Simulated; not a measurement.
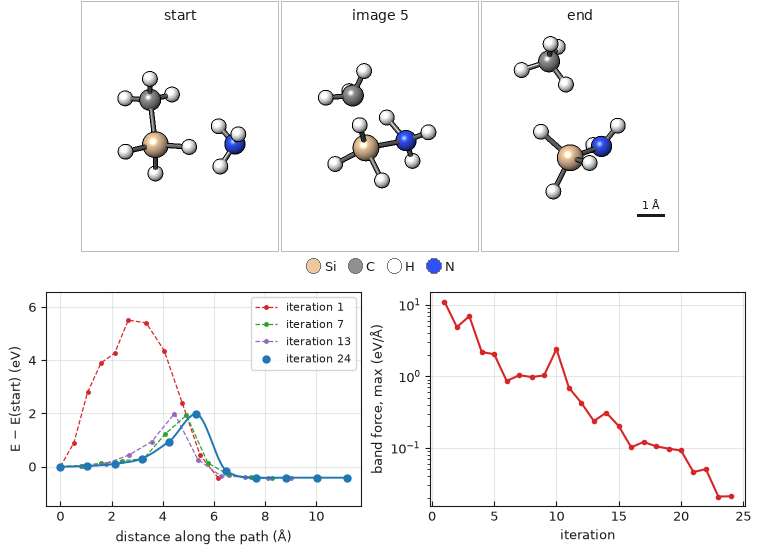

A search for the minimum-energy path of CH₉NSi, made up at the start of CH$_{6}$Si and NH$_{3}$ by the nudged elastic band. Images are numbered from 0 (start) to 10 (end). The plot follows the band through its iterations. A ball-and-stick model, seen at a tilt.

All numbers below come from RKS PBE-D4/6-31G*. Run with 9 movable images; climbing image; force threshold 0.03 eV/Å; iteration limit 60; starting path through a guess of the saddle point.

Judge this run.

Answer. The result is final at these settings. The band converged in 24 iterations. The largest component of the band force went from 11 to 0.021 eV/Å. The climbing image converged on the top of the path. Its vibrational analysis gives one imaginary mode (1103i cm⁻¹), as a transition state must have. The first iteration put the highest image at 5.51 eV. The highest point, image 5, lies 1.98 eV above the start and 2.39 eV above the end; the end is at −0.41 eV relative to the start. Image 7 lies below both ends, at −0.42 eV, which points to an intermediate minimum that so few images don't resolve.

Limits of the set-up: the start holds two separate molecules, 2.4 Å apart at their closest, whose relative position is a soft coordinate.

Cost: 6.6 min on 1 thread of Intel(R) Xeon(R) CPU @ 2.60GHz (Ice Lake), with other jobs on the host, peak memory 0.12 GiB.
